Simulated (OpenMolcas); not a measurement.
**A workflow on BrK (SMILES [K][Br])**

We compute a single-point energy (HF/ANO-RCC-VDZP), then a single-point energy (CASSCF(8,8)/ANO-RCC-VDZP), then a single-point energy (CASPT2(8,8)/ANO-RCC-VDZP) of BrK. 

The results are computed with OpenMolcas 26.06.

### Step 1. Starting point

BrK: 2 atoms, total charge 0, spin state singlet. As SMILES, `[K][Br]`. Geometry: relaxed at PBE0-D4/def2-TZVP.

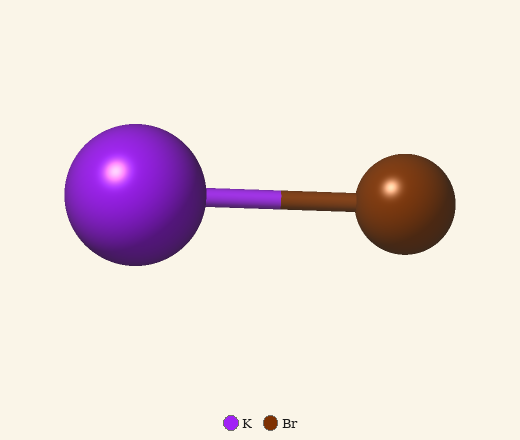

The structure, seen from a chosen angle (potassium purple, bromine brown).

### Step 2. The energy at HF/ANO-RCC-VDZP (DKH2, RICD fitting) (run 1)

Input file step1.input:

```
&GATEWAY
  Coord
  2
  bohr
  K      2.31869395    -0.86870710     1.15915800
  Br    -2.26294703     0.75494559    -1.15141013
  Basis
  ANO-RCC-VDZP
  Group
  NoSym
  RICD

&SEWARD

&SCF
  PrOrbitals
  1 1
```

Command:

```sh
export MOLCAS_MEM=1860
pymolcas step1.input > step1.log
```

The program printed:

```text
--- Start Module: gateway ---

                                              &GATEWAY

                       available to each process: 1.9 GB of memory, 1 thread

++    Symmetry information:
      ---------------------

                    Character Table for C1

                             E
                    a        1  x, y, xy, Rz, z, xz, Ry, yz, Rx, I
--

++    Basis set information:
      ----------------------

      Basis set label: K.ANO-RCC...5S4P1D.

      Electronic valence basis set:
      ------------------
      Associated Effective Charge  19.000000 au
      Associated Actual Charge     19.000000 au
      Nuclear Model: Point charge

      Shell  nPrim  nBasis  Cartesian Spherical Contaminant
         s      21       5        X
         p      16       4        X
         d       5       1                 X

      Basis set label: BR.ANO-RCC...5S4P2D.

      Electronic valence basis set:
      ------------------
      Associated Effective Charge  35.000000 au
      Associated Actual Charge     35.000000 au
      Nuclear Model: Point charge

      Shell  nPrim  nBasis  Cartesian Spherical Contaminant
[... 78 lines left out ...]
      Nuclear repulsion energy =  123.55898426
[... 43 lines left out ...]
++ Convergence information
                                   SCF        iterations: Energy and convergence statistics
[... 16 lines left out ...]
       Convergence after   9 Iterations
[... 3 lines left out ...]
 *                                             SCF/KS-DFT Program, Final results                                             *
 *                                                       Final Results                                                       *
[... 106 lines left out ...]
++    Molecular properties:
      ---------------------

      Charge (e):
                      =   -0.0000
      Dipole Moment (debye):
      Origin of the operator (angstrom)=   -0.3961    0.1155   -0.2052
                   X=  1.0154E+01               Y= -3.5984E+00               Z=  5.1208E+00           Total=  1.1928E+01
      Quadrupole Moment (debye*angstrom):
      Origin of the operator (angstrom)=   -0.3961    0.1155   -0.2052
                  XX= -2.1669E+01              XY= -3.5406E+00              XZ=  5.0385E+00              YY= -3.0406E+01
                  YZ= -1.7856E+00              ZZ= -2.9119E+01
      In traceless form (debye*angstrom)
                  XX=  8.0931E+00              XY= -5.3109E+00              XZ=  7.5578E+00              YY= -5.0112E+00
                  YZ= -2.6783E+00              ZZ= -3.0818E+00
--

--- Stop Module: scf /rc=_RC_ALL_IS_WELL_ ---

.##################.
.# Happy landing! #.
.##################.

    Timing: Wall=5.00 User=4.17 System=0.68
```

It took 5.4 s on 1 thread of Intel Xeon 6975P-C (Granite Rapids), shared host; peak memory 0.26 GiB.

### Step 3. A single-point energy at CASSCF(8,8)/ANO-RCC-VDZP (DKH2, RICD fitting) (run 2)

Input file step2.inp:

```
* BrK CASSCF

&GATEWAY
  Coord
  2
  bohr
  K      2.31869395    -0.86870710     1.15915800
  Br    -2.26294703     0.75494559    -1.15141013
  Basis = ANO-RCC-VDZP
  Group = NoSym
  RICD

&SEWARD

&RASSCF
  FileOrb = $CurrDir/step1.ScfOrb
  Spin = 1
  Nactel = 8 0 0
  Inactive = 23
  Ras2 = 8
  OrbListing = Nothing
  OrbAppear = Compact
```

Command:

```sh
export MOLCAS_MEM=1860
pymolcas step2.inp > step2.log
```

The program printed:

```text
--- Start Module: gateway ---

                                              &GATEWAY

                       available to each process: 1.9 GB of memory, 1 thread

++    Symmetry information:
      ---------------------

                    Character Table for C1

                             E
                    a        1  x, y, xy, Rz, z, xz, Ry, yz, Rx, I
--

++    Basis set information:
      ----------------------

      Basis set label: K.ANO-RCC...5S4P1D.

      Electronic valence basis set:
      ------------------
      Associated Effective Charge  19.000000 au
      Associated Actual Charge     19.000000 au
      Nuclear Model: Point charge

      Shell  nPrim  nBasis  Cartesian Spherical Contaminant
         s      21       5        X
         p      16       4        X
         d       5       1                 X

      Basis set label: BR.ANO-RCC...5S4P2D.

      Electronic valence basis set:
      ------------------
      Associated Effective Charge  35.000000 au
      Associated Actual Charge     35.000000 au
      Nuclear Model: Point charge

      Shell  nPrim  nBasis  Cartesian Spherical Contaminant
[... 78 lines left out ...]
      Nuclear repulsion energy =  123.55898426
[... 76 lines left out ...]
      Molecular orbital  28 of symmetry 1 MO space 2  weight is    0.379795
[... 5 lines left out ...]
 ###    WARNING: Large orbital rotation.                                     ###
[... 5 lines left out ...]
      Molecular orbital  33 of symmetry 1 MO space 3  weight is    0.339982
[... 10 lines left out ...]
      Convergence after 59 iterations
[... 11 lines left out ...]
      energy=   -3205.927666
[... 10 lines left out ...]
      *                                                    Final results                                                     *
[... 16 lines left out ...]
      Final state energy(ies):
[... 32 lines left out ...]
      Dipole Moment (debye):
[... 67 lines left out ...]
--

      Average orbitals are written to the RASORB file
      Natural orbitals for root   1 are written to the RASORB.1 file
      Spin density orbitals for root   1 are written to the SPDORB.1 file

--- Stop Module: rasscf /rc=_RC_ALL_IS_WELL_ ---
--- Module rasscf spent 3 seconds ---

.##################.
.# Happy landing! #.
.##################.

    Timing: Wall=8.23 User=7.20 System=0.90
```

Run time: 8.4 s. Hardware: 1 thread of Intel Xeon 6975P-C (Granite Rapids), shared host; peak memory 0.26 GiB.

### Step 4. A single-point energy at CASPT2(8,8)/ANO-RCC-VDZP (DKH2, RICD fitting, ipea shift 0.25 Eh, pt2 variant SS) (run 3)

Input file step3.input:

```
>>> EXPORT MOLCAS_PRINT=2
&gateway
coord
2
bohr
K      2.31869395    -0.86870710     1.15915800
Br    -2.26294703     0.75494559    -1.15141013
basis=ANO-RCC-VDZP
group=NoSym
ricd
&seward
&rasscf
fileorb=$CurrDir/step2.RasOrb
spin=1
nactel=8 0 0
inactive=23
ras2=8
orblisting=Nothing
orbappear=Compact
&caspt2
imaginary=0.2
```

Command:

```sh
export MOLCAS_MEM=1860
pymolcas step3.input > step3.log
```

The program printed:

```text
--- Start Module: gateway ---

                                              &GATEWAY

                       available to each process: 1.9 GB of memory, 1 thread

++    Symmetry information:
      ---------------------

                    Character Table for C1

                             E
                    a        1  x, y, xy, Rz, z, xz, Ry, yz, Rx, I
--

++    Basis set information:
      ----------------------

      Basis set label: K.ANO-RCC...5S4P1D.

      Electronic valence basis set:
      ------------------
      Associated Effective Charge  19.000000 au
      Associated Actual Charge     19.000000 au
      Nuclear Model: Point charge

      Shell  nPrim  nBasis  Cartesian Spherical Contaminant
         s      21       5        X
         p      16       4        X
         d       5       1                 X

      Basis set label: BR.ANO-RCC...5S4P2D.

      Electronic valence basis set:
      ------------------
      Associated Effective Charge  35.000000 au
      Associated Actual Charge     35.000000 au
      Nuclear Model: Point charge

      Shell  nPrim  nBasis  Cartesian Spherical Contaminant
[... 147 lines left out ...]
                                         RASSCF iterations: Energy and convergence statistics
[... 21 lines left out ...]
      printout of CI-coefficients larger than  0.05 for root  1
[... 7 lines left out ...]
      Natural orbitals and occupation numbers for root  1
[... 10 lines left out ...]
      RASSCF energy for state  1                  -3205.92766639
[... 13 lines left out ...]
      Von Neumann Entropy (Root   1) =  0.28028
[... 100 lines left out ...]
      Spin density orbitals for root   1 are written to the SPDORB.1 file
[... 90 lines left out ...]
  FINAL CASPT2 RESULT:
[... 7 lines left out ...]
      Reference weight:           0.93126
[... 1 line left out ...]
      Contributions to the CASPT2 correlation energy
      Active & Virtual Only:         -0.0633379096
      One Inactive Excited:          -0.0036149316
      Two Inactive Excited:          -0.1377033131

++ Denominators, etc.
--------------------------------------------------------------------------------------------------------------
 Report on small energy denominators, large coefficients, and large energy contributions.
CASE  SYMM ACTIVE-MIX  NON-ACTIVE INDICES          DENOMINATOR     RHS VALUE       COEFFICIENT     CONTRIBUTION
ATVX     1  Mu1.0001  Se1.032                       0.24457348     -0.00000000      0.00000001     -0.00000000
ATVX     1  Mu1.0002  Se1.032                       0.24457360     -0.00000000      0.00000000     -0.00000000
ATVX     1  Mu1.0003  Se1.032                       0.25616463     -0.00020111      0.00098707     -0.00000020
[... 27 lines of this table left out ...]
BJAIM    1  Se1.040 In1.022 Se1.042 In1.023         3.22047937      0.11115005     -0.03450073     -0.00383476
--

   (Skipping property calculation,
    use PROP keyword to activate)
--

  Total CASPT2 energies:
::    CASPT2 Root  1     Total energy:  -3206.13349008

  A NEW JOBIPH FILE NAMED 'JOBMIX' IS PREPARED.
********************************************************************************
--- Stop Module: caspt2 /rc=_RC_ALL_IS_WELL_ ---

.##################.
.# Happy landing! #.
.##################.

    Timing: Wall=6.04 User=5.26 System=0.67
```

Run time: 6.3 s. Hardware: 1 thread of Intel Xeon 6975P-C (Granite Rapids), shared host; peak memory 0.26 GiB.

### Step 5. Outcome

| quantity | value |
| --- | --- |
| run 1, HF/ANO-RCC-VDZP: total energy | -3205.86618 Eh |
| run 1, HF/ANO-RCC-VDZP: dipole moment | 11.93 D |
| run 1, HF/ANO-RCC-VDZP: HOMO energy | -8.32 eV |
| run 1, HF/ANO-RCC-VDZP: LUMO energy | -0.28 eV |
| run 1, HF/ANO-RCC-VDZP: HOMO–LUMO gap | 8.05 eV |
| run 2, CASSCF(8,8)/ANO-RCC-VDZP: total energy | -3205.92767 Eh |
| run 2, CASSCF(8,8)/ANO-RCC-VDZP: dipole moment (CASSCF density) | 12.00 D |
| run 3, CASPT2(8,8)/ANO-RCC-VDZP: total energy | -3206.13349 Eh |
| run 3, CASPT2(8,8)/ANO-RCC-VDZP: dipole moment (CASSCF density) | 12.00 D |
